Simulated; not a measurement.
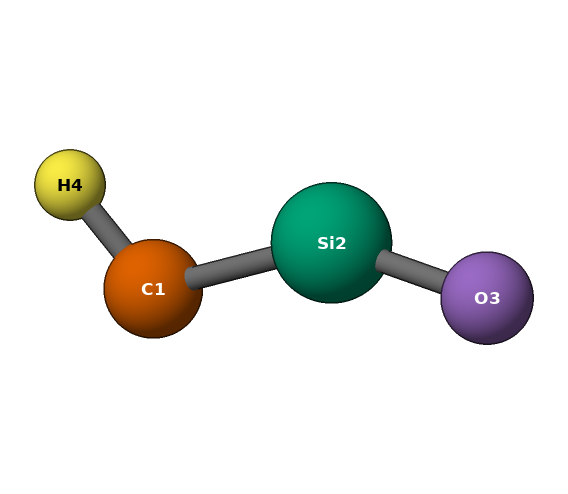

The questions are on Mulliken charges. The species has charge +1 and is a spin singlet. The geometry was computed by an optimisation with PBE-D4/def2-SVP. No frequency run is at hand to confirm it as a minimum. Level of theory: RKS PBE-D4/def2-SVP.

Give the Mulliken charges atom by atom.

```tsv
atom	value (e)
C1	0.06
Si2	0.85
O3	−0.13
H4	0.22
```

Mulliken values depend strongly on the basis set and can even reverse the polarity of a bond.

The run behind this (4 atoms in its input) took 3.4 s of wall time on 2 threads of AMD EPYC 7B13. The host was shared, and the program was a development build.
